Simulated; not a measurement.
**Single-point calculation, with input and output: Si3O2 (part 1 of 2)**

System: Si3O2 (P6₃/mmc, 10 atoms in the cell).
Method: DFT PBE, scalar-relativistic, plane waves, PAW, spin-polarised.

The structure was made by a generator, so it may or may not be a known phase.

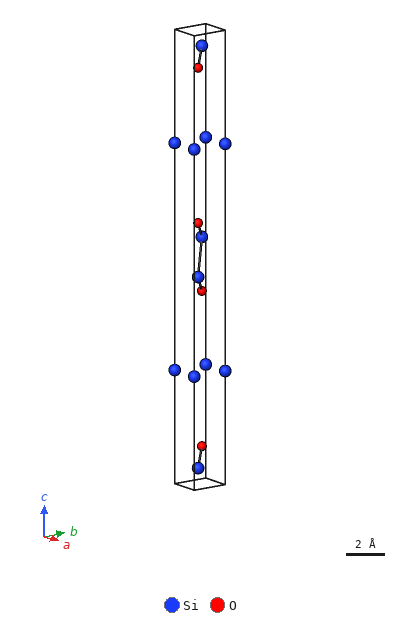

Figure 1. The structure (ball-and-stick view of the cell of the calculation, seen slightly off an axis). An atom can appear more than once, as a periodic image.

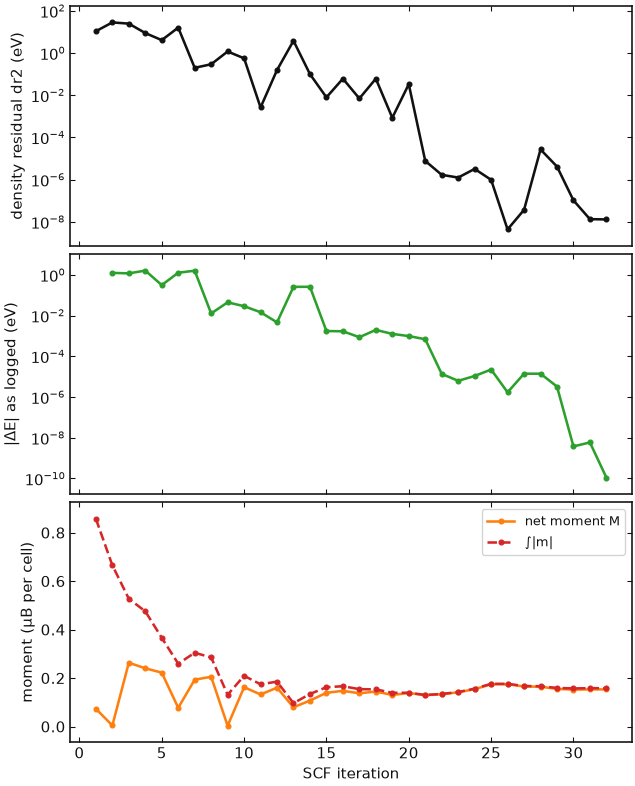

Figure 2. Convergence of the self-consistent field: density residual dr2, size of the energy change and magnetic moment against the SCF iteration. The residual falls unevenly and jumps up by a factor of two or more 11 times on the way down. The net moment goes from 0.1 to 0.2 μB per cell.

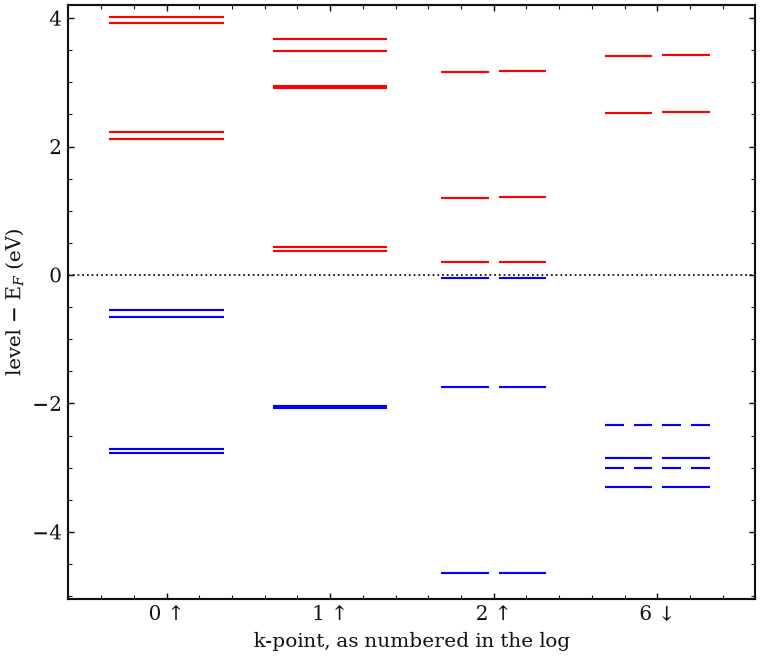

Figure 3. Kohn–Sham levels near the Fermi level (dotted) at the few k-points that the log prints; levels within 0.02 eV of each other stand side by side. The system is metallic on the full mesh.

These pictures come from the run below.

**Input**
```yaml
crystal:
  lattice:
    - [2.716332357, 0.0, 0.0]
    - [-1.3581661785, 2.3524128263, 0.0]
    - [0.0, 0.0, 24.4709967472]
  atoms:
    - { symbol: Si, position: [0.0, 0.0, 0.25] }
    - { symbol: Si, position: [0.0, 0.0, 0.75] }
    - { symbol: Si, position: [0.3333333333, 0.6666666667, 0.9602996535] }
    - { symbol: Si, position: [0.6666666667, 0.3333333333, 0.4602996535] }
    - { symbol: Si, position: [0.3333333333, 0.6666666667, 0.5397003465] }
    - { symbol: Si, position: [0.6666666667, 0.3333333333, 0.0397003465] }
    - { symbol: O, position: [0.3333333333, 0.6666666667, 0.0791994191], spin: 1.0 }
    - { symbol: O, position: [0.6666666667, 0.3333333333, 0.5791994191], spin: 1.0 }
    - { symbol: O, position: [0.3333333333, 0.6666666667, 0.4208005809], spin: 1.0 }
    - { symbol: O, position: [0.6666666667, 0.3333333333, 0.9208005809], spin: 1.0 }
basis:
  ecutwfc: 420
kpoints:
  mp_grid: { grid: [6, 6, 1] }
hamiltonian:
  xc: pbe
scf:
  occupations: { method: gaussian, width: 0.1 }
  lower_state_search: "off"
output:
  forces: true
  stress: true
  eigenvalues: true
  populations: true
magnetization:
  spin_polarized: true
```

Run as:
```bash
dft run input.yaml --threads 1 --pin off --max-ram 2560MiB --backend cpu --events-out ev --progress --plain --runs-dir out
```

**Log**
```
Engine: dft, x86_64-unknown-linux-gnu
Pseudopotentials: kind: paw
Pseudopotential: Si, paw, valence charge 4, recommended cutoff 420 eV (normal), Si.paw
Pseudopotential: O, paw, valence charge 6, recommended cutoff 420 eV (normal), O.paw
Functional definition: PBE
  parameter kappa = 0.804
  parameter beta = 0.06672455060314922
  exchange = pbe_x(kappa = kappa, mu = beta*pi^2/3)
  correlation = pbe_c(beta = beta)
Crystal: 10 atoms, lattice volume = 156.368 Å³
Basis set: ecut = 420 eV, 3099 PW (Γ), exchange–correlation on 40×40×360 points (8 copies of the dense FFT grid, shifted against one another)
Bands: 36, of which v1, the nominal top of the filled ones, is band 24 counted from 1 (23 counted from 0)
Symmetry: 24 space group operations
Space group: P63/mmc (ITA 194), of the structure as read, at distance tolerance 5.4e-5 Å
Magnetic group: BNS 194.263 (UNI 1493), of the structure as read, at distance tolerance 5.4e-5 Å
k-points: 7 of 36
Non-local potential: Si, projectors of the file, l = 0: 2, l = 1: 2, l = 2: 2
Non-local potential: O, projectors of the file, l = 0: 2, l = 1: 2, l = 2: 1
PAW form: soft (Blöchl's): semilocal exchange-correlation on the pseudo side does not see the compensation charge
PAW one-centre angular grid: Si, 110 points (default); XC on 64 Gauss nodes
PAW one-centre angular grid: O, 110 points (default); XC on 64 Gauss nodes
Starting moments: Σ|m| = 4 μB on 4 of 10 sites
Initial wavefunctions: pseudopotential atomic-orbital guess
Functional: x = pbe(κ = 0.804, μ = 0.2195149727645171), c = pbe(β = 0.06672455060314922)
```

Timing: the PBE single point behind this (10 atoms in its input) took 40 s of wall time on one thread of Intel Xeon at 2.5 GHz (Skylake/Cascade Lake), with a peak memory of 0.44 GiB. The host was shared, so the time is rough. The program was a development build.
